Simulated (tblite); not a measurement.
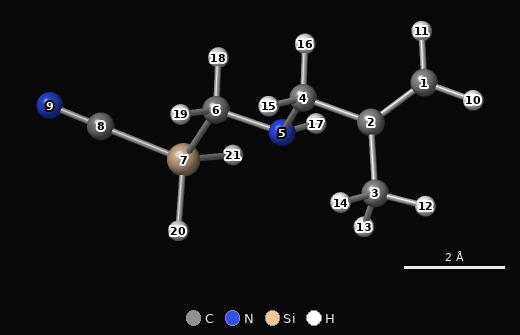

**Figure 1.** The starting structure (ball-and-stick view, seen at a tilt; atoms are numbered from 1 in the order of the input).

Run report: C6H12N2Si, geometry relaxation (part 1 of 2)

The run: geometry relaxation of C6H12N2Si, SMILES C=C(C)CNC[SiH2]C#N. Method and program: GFN2-xTB geometry optimisation, gas phase (tblite 0.8.0).

It belongs to a series of runs on one base structure; here: H on C replaced by isopropenyl.

**What the program printed**
```
step      E/eV     max force
  0    -719.42291    1.429
  1    -719.44687    3.833
  2    -719.49490    1.403
  3    -719.52060    0.880
  4    -719.53592    0.299
  5    -719.55047    0.526
  6    -719.56276    0.339
  7    -719.57109    0.232
  8    -719.57718    0.196
  9    -719.58090    0.122
 10    -719.58266    0.081
 11    -719.58343    0.059
 12    -719.58386    0.046
 13    -719.58425    0.045
 14    -719.58468    0.049
 15    -719.58516    0.055
 16    -719.58566    0.058
 17    -719.58619    0.060
 18    -719.58679    0.061
 19    -719.58746    0.069
 20    -719.58808    0.065
 21    -719.58855    0.053
 22    -719.58891    0.035
 23    -719.58925    0.045
 24    -719.58960    0.044
 25    -719.58988    0.040
 26    -719.59007    0.028
 27    -719.59022    0.032
 28    -719.59040    0.046
 29    -719.59064    0.052
 30    -719.59096    0.065
 31    -719.59131    0.057
 32    -719.59161    0.037
 33    -719.59184    0.035
 34    -719.59205    0.042
 35    -719.59225    0.056
 36    -719.59243    0.049
 37    -719.59257    0.032
 38    -719.59268    0.028
 39    -719.59276    0.024
 40    -719.59284    0.024
 41    -719.59294    0.025
 42    -719.59306    0.034
 43    -719.59317    0.027
 44    -719.59326    0.026
 45    -719.59334    0.023
 46    -719.59343    0.030
 47    -719.59356    0.039
 48    -719.59369    0.033
 49    -719.59381    0.020
 50    -719.59390    0.019
 51    -719.59399    0.031
 52    -719.59411    0.039
 53    -719.59428    0.040
 54    -719.59446    0.034
 55    -719.59462    0.031
 56    -719.59477    0.030
 57    -719.59493    0.034
 58    -719.59507    0.027
 59    -719.59519    0.022
 60    -719.59530    0.024
 61    -719.59543    0.036
 62    -719.59552    0.040
 63    -719.59561    0.022
 64    -719.59566    0.011
 65    -719.59569    0.013
 66    -719.59571    0.015
 67    -719.59574    0.009
```

**Trajectory as extended XYZ (Å, eV, eV/Å), 11 of the 68 frames kept, from step=0 to step=67**
```
21
Properties=species:S:1:pos:R:3:forces:R:3 step=0 energy=-719.42291
C    -2.9038    0.2852    1.3396    0.1490  -0.2750  -0.6850
C    -2.1428    0.0949    0.2500   -0.6470   0.1580   0.9620
C    -2.5481   -0.8447   -0.8416   -0.7640   0.1390  -0.2760
C    -0.8275    0.8184    0.0643   -0.1810  -0.4360   0.7110
N     0.2780   -0.1497    0.0848    0.1840   0.5820  -0.8050
C     1.5647    0.5339   -0.1071   -0.0790  -0.2780   0.3740
Si    2.9923   -0.6969   -0.2682   -0.0120  -0.9820   0.1120
C     4.6305    0.2216   -0.4302    0.8130   0.5270  -0.0780
N     5.6297    0.7959   -0.5318   -1.2270  -0.7220   0.1260
H    -3.8650   -0.2286    1.4650    0.5930   0.2820  -0.0810
H    -2.6233    0.9659    2.1335   -0.0260  -0.1350  -0.1720
H    -3.5549   -1.2690   -0.6656    0.4910   0.2810   0.0470
H    -1.8593   -1.6734   -0.9283    0.2850  -0.0200  -0.0540
H    -2.5890   -0.3066   -1.8021    0.1510  -0.2280   0.2950
H    -0.8611    1.3635   -0.8772    0.2630  -0.1060  -0.2110
H    -0.6828    1.5549    0.8792   -0.1770   0.0470  -0.1300
H     0.2628   -0.6328    0.9785    0.0810   0.0370  -0.0730
H     1.7660    1.1943    0.7436    0.0410   0.3890   0.0330
H     1.5490    1.1435   -1.0116   -0.3560   0.0660   0.0350
H     2.7733   -1.5929   -1.4303    0.2040   0.3220   0.1740
H     3.0023   -1.5604    0.9549    0.2130   0.3520  -0.3050
21
Properties=species:S:1:pos:R:3:forces:R:3 step=7 energy=-719.57109
C    -2.9026    0.2845    1.3304   -0.0780   0.0180   0.1620
C    -2.1507    0.0887    0.2621    0.0760   0.0170  -0.0720
C    -2.5569   -0.8387   -0.8391    0.0410   0.0090  -0.0220
C    -0.8381    0.8050    0.0842    0.0610   0.0290  -0.0430
N     0.2854   -0.1261    0.0513    0.0170  -0.0470   0.1710
C     1.5722    0.5376   -0.0863   -0.0880   0.1010  -0.0480
Si    2.9739   -0.7422   -0.2585   -0.1780  -0.0190   0.0250
C     4.5839    0.1971   -0.4234   -0.0900  -0.0450   0.0150
N     5.5736    0.7644   -0.5261    0.0200   0.0180  -0.0010
H    -3.8452   -0.2201    1.4601   -0.0100   0.0070  -0.0060
H    -2.6175    0.9570    2.1224    0.0230   0.0000   0.0010
H    -3.5444   -1.2527   -0.6499    0.0440  -0.0190  -0.0060
H    -1.8360   -1.6471   -0.9297    0.0520  -0.0490   0.0210
H    -2.5707   -0.3132   -1.7917   -0.0140   0.0510  -0.0190
H    -0.8349    1.3260   -0.8754   -0.0510   0.0920  -0.1430
H    -0.7170    1.5636    0.8775   -0.0130  -0.0070   0.0080
H     0.2786   -0.6357    0.9276   -0.0060  -0.2220   0.0670
H     1.7731    1.2428    0.7403   -0.0080  -0.0050   0.0010
H     1.5085    1.1427   -0.9917    0.0770   0.1060  -0.1230
H     2.8056   -1.5722   -1.4470    0.0320   0.0020  -0.0590
H     3.0503   -1.5447    0.9625    0.0920  -0.0350   0.0710
21
Properties=species:S:1:pos:R:3:forces:R:3 step=13 energy=-719.58425
C    -2.9001    0.2844    1.3346   -0.0260   0.0090   0.0360
C    -2.1497    0.0922    0.2627    0.0330   0.0060  -0.0150
C    -2.5475   -0.8367   -0.8400   -0.0010  -0.0010  -0.0060
C    -0.8386    0.8077    0.0818    0.0320   0.0080   0.0140
N     0.2842   -0.1237    0.0628    0.0020  -0.0070  -0.0340
C     1.5654    0.5475   -0.0887   -0.0180  -0.0130   0.0120
Si    2.9523   -0.7503   -0.2530   -0.0220   0.0250  -0.0010
C     4.5616    0.1877   -0.4195   -0.0330  -0.0060   0.0060
N     5.5521    0.7537   -0.5237    0.0180   0.0170  -0.0010
H    -3.8442   -0.2177    1.4606   -0.0070  -0.0050   0.0140
H    -2.6123    0.9570    2.1251    0.0110   0.0020   0.0090
H    -3.5319   -1.2557   -0.6499    0.0060  -0.0360  -0.0110
H    -1.8241   -1.6449   -0.9270    0.0390   0.0080  -0.0040
H    -2.5680   -0.3068   -1.7908    0.0140   0.0090  -0.0040
H    -0.8358    1.3256   -0.8848   -0.0110   0.0010   0.0000
H    -0.7232    1.5679    0.8737    0.0070   0.0330  -0.0030
H     0.2800   -0.6662    0.9231   -0.0200   0.0200  -0.0270
H     1.7718    1.2536    0.7366   -0.0090  -0.0100  -0.0150
H     1.5109    1.1543   -0.9995    0.0050  -0.0320   0.0180
H     2.8143   -1.5666   -1.4569   -0.0240  -0.0090  -0.0020
H     3.0740   -1.5462    0.9722    0.0050  -0.0190   0.0110
21
Properties=species:S:1:pos:R:3:forces:R:3 step=20 energy=-719.58808
C    -2.8988    0.2866    1.3437    0.0180  -0.0110  -0.0060
C    -2.1489    0.0974    0.2699   -0.0120   0.0270  -0.0440
C    -2.5305   -0.8355   -0.8385    0.0140   0.0070   0.0010
C    -0.8406    0.8198    0.0800   -0.0260  -0.0150  -0.0060
N     0.2727   -0.1218    0.0507   -0.0030   0.0270   0.0100
C     1.5579    0.5406   -0.0875    0.0070  -0.0100  -0.0060
Si    2.9412   -0.7582   -0.2465    0.0430   0.0180  -0.0080
C     4.5447    0.1925   -0.4159   -0.0150  -0.0380  -0.0030
N     5.5372    0.7554   -0.5203   -0.0180   0.0130   0.0020
H    -3.8422   -0.2171    1.4748    0.0280  -0.0050   0.0040
H    -2.6042    0.9574    2.1339   -0.0170   0.0040  -0.0070
H    -3.5050   -1.2846   -0.6612    0.0360   0.0230   0.0250
H    -1.7861   -1.6251   -0.9299    0.0230   0.0230   0.0100
H    -2.5560   -0.2999   -1.7870   -0.0070   0.0010   0.0210
H    -0.8467    1.3330   -0.8901   -0.0070  -0.0030   0.0240
H    -0.7112    1.5876    0.8656   -0.0240  -0.0540  -0.0260
H     0.2589   -0.6730    0.9050   -0.0070   0.0040  -0.0060
H     1.7586    1.2505    0.7358   -0.0040  -0.0130  -0.0140
H     1.5169    1.1395   -1.0038   -0.0060   0.0130   0.0140
H     2.7903   -1.5692   -1.4535   -0.0050  -0.0070   0.0140
H     3.0829   -1.5589    0.9744   -0.0150  -0.0060   0.0000
21
Properties=species:S:1:pos:R:3:forces:R:3 step=27 energy=-719.59022
C    -2.8941    0.2865    1.3466   -0.0020   0.0010  -0.0070
C    -2.1498    0.1054    0.2679    0.0020  -0.0050   0.0020
C    -2.5159   -0.8323   -0.8383   -0.0040   0.0000   0.0060
C    -0.8440    0.8252    0.0740   -0.0120   0.0140   0.0100
N     0.2652   -0.1213    0.0419   -0.0030   0.0290   0.0120
C     1.5536    0.5355   -0.0891    0.0080   0.0060  -0.0030
Si    2.9365   -0.7642   -0.2433    0.0160  -0.0050  -0.0090
C     4.5391    0.1856   -0.4164   -0.0150  -0.0030   0.0020
N     5.5228    0.7643   -0.5180   -0.0120  -0.0050  -0.0020
H    -3.8321   -0.2245    1.4841    0.0070  -0.0140  -0.0080
H    -2.6042    0.9616    2.1347    0.0000   0.0060  -0.0080
H    -3.4802   -1.2984   -0.6552    0.0090  -0.0160  -0.0020
H    -1.7512   -1.6026   -0.9278   -0.0090   0.0090  -0.0140
H    -2.5532   -0.2941   -1.7846   -0.0170  -0.0170   0.0060
H    -0.8544    1.3413   -0.8937    0.0180   0.0040   0.0080
H    -0.7147    1.5870    0.8626    0.0180   0.0070   0.0030
H     0.2439   -0.6752    0.8942    0.0080  -0.0010  -0.0060
H     1.7523    1.2446    0.7345    0.0000  -0.0050   0.0130
H     1.5180    1.1373   -1.0034   -0.0020   0.0090  -0.0060
H     2.7742   -1.5768   -1.4465    0.0050  -0.0170  -0.0050
H     3.0793   -1.5681    0.9753   -0.0160   0.0030   0.0070
21
Properties=species:S:1:pos:R:3:forces:R:3 step=34 energy=-719.59205
C    -2.8910    0.2864    1.3454    0.0060   0.0000  -0.0150
C    -2.1477    0.1151    0.2646    0.0120  -0.0340   0.0210
C    -2.5043   -0.8326   -0.8364    0.0070  -0.0050  -0.0050
C    -0.8437    0.8396    0.0754   -0.0080   0.0030  -0.0150
N     0.2610   -0.1109    0.0369   -0.0100  -0.0210  -0.0170
C     1.5534    0.5361   -0.0916    0.0010  -0.0020   0.0060
Si    2.9262   -0.7753   -0.2461    0.0000  -0.0130   0.0050
C     4.5263    0.1769   -0.4169   -0.0050   0.0140  -0.0050
N     5.5005    0.7714   -0.5187   -0.0030  -0.0160  -0.0010
H    -3.8164   -0.2457    1.4868   -0.0120   0.0190   0.0020
H    -2.6092    0.9719    2.1273   -0.0130  -0.0090   0.0110
H    -3.4519   -1.3277   -0.6428    0.0080  -0.0020   0.0190
H    -1.7194   -1.5802   -0.9383    0.0030   0.0000  -0.0120
H    -2.5717   -0.2974   -1.7823   -0.0090   0.0060  -0.0050
H    -0.8485    1.3590   -0.8897   -0.0040   0.0250  -0.0150
H    -0.7102    1.5970    0.8674   -0.0050  -0.0010   0.0070
H     0.2377   -0.6751    0.8818    0.0020   0.0030   0.0120
H     1.7550    1.2346    0.7397    0.0260   0.0180   0.0080
H     1.5207    1.1463   -1.0006    0.0110   0.0010   0.0010
H     2.7671   -1.6005   -1.4421    0.0010   0.0070   0.0050
H     3.0572   -1.5717    0.9798   -0.0080   0.0070  -0.0060
21
Properties=species:S:1:pos:R:3:forces:R:3 step=40 energy=-719.59284
C    -2.8898    0.2856    1.3434   -0.0010  -0.0030   0.0020
C    -2.1435    0.1136    0.2648   -0.0130   0.0200  -0.0050
C    -2.4976   -0.8350   -0.8363    0.0000  -0.0030   0.0040
C    -0.8437    0.8453    0.0733    0.0080  -0.0030   0.0080
N     0.2603   -0.1061    0.0332    0.0080  -0.0060  -0.0040
C     1.5549    0.5367   -0.0909    0.0060   0.0080  -0.0040
Si    2.9210   -0.7807   -0.2464   -0.0120  -0.0050   0.0070
C     4.5169    0.1761   -0.4186    0.0160  -0.0040   0.0000
N     5.4916    0.7695   -0.5199    0.0090   0.0000  -0.0040
H    -3.8140   -0.2482    1.4866   -0.0100   0.0020  -0.0140
H    -2.6151    0.9726    2.1266    0.0090  -0.0010  -0.0020
H    -3.4357   -1.3427   -0.6307   -0.0010  -0.0110   0.0030
H    -1.7041   -1.5715   -0.9501    0.0070   0.0000  -0.0110
H    -2.5844   -0.2976   -1.7798   -0.0080   0.0030   0.0080
H    -0.8488    1.3721   -0.8887   -0.0140  -0.0160   0.0050
H    -0.7099    1.5985    0.8690   -0.0090   0.0070   0.0110
H     0.2345   -0.6716    0.8776   -0.0020   0.0040   0.0020
H     1.7630    1.2327    0.7419   -0.0010   0.0020   0.0020
H     1.5265    1.1497   -0.9978    0.0070   0.0040  -0.0080
H     2.7643   -1.6095   -1.4398   -0.0030   0.0060  -0.0010
H     3.0445   -1.5725    0.9823    0.0040  -0.0030   0.0020
```

Time and hardware: the GFN2-xTB geometry optimisation behind this (21 atoms in its input) needed 0.59 s of wall time on one thread of Arm Neoverse V1, with a peak memory of 0.18 GiB. The host was shared with other jobs.
